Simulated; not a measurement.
# Electronic density of states of amorphous 89SiO₂-11B₂O₃ (mol %) by PBEsol, PBE, r²SCAN and HSE06

Amorphous 89SiO₂-11B₂O₃ (mol %). The cell has 90 atoms. It was melted and quenched with a classical force field, then relaxed with PBE. The same atoms were then run with PBEsol, PBE, r²SCAN and HSE06, each at the Γ point alone. Each curve has its zero at its own highest filled level.

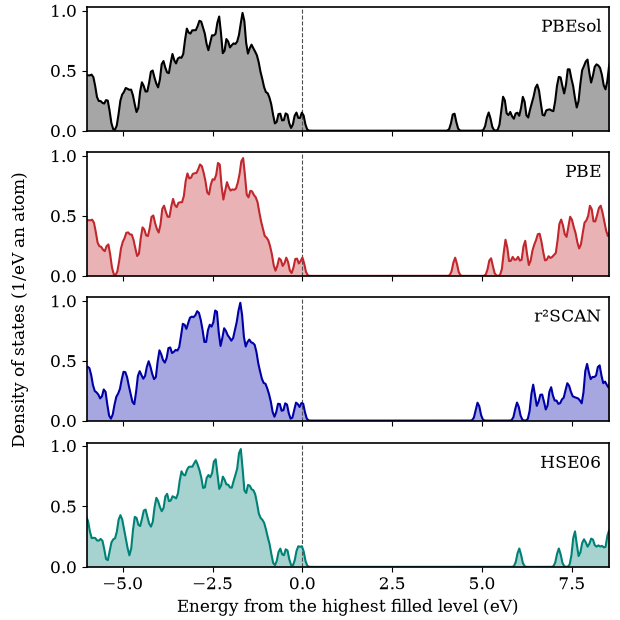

```
functional  gap (eV)
    PBEsol      4.21
       PBE      4.25
    r²SCAN      4.88
     HSE06      6.03
```

The lone PBEsol peak at 4.2 eV is a single level: the Γ point catches only the bottom of that band here and with the other functionals, and more k-points would fill the empty stretch above it. From PBEsol to HSE06 the gap grows by 1.82 eV, from 4.21 to 6.03 eV.

Values given without a source come from calculations.

Wall times of the underlying runs (SCF and DOS, Si25B6O59, 90 atoms, k-mesh 1×1×1), all on 4 threads of Intel Xeon 6975P-C (Granite Rapids), shared host:

| level | cutoff | wall time |
| --- | --- | --- |
| PBE | 420 eV | 8.1 s |
| HSE06 | 420 eV | 1.9 min |
| r2SCAN | 500 eV | 19 s |
| PBEsol | 420 eV | 7.8 s |
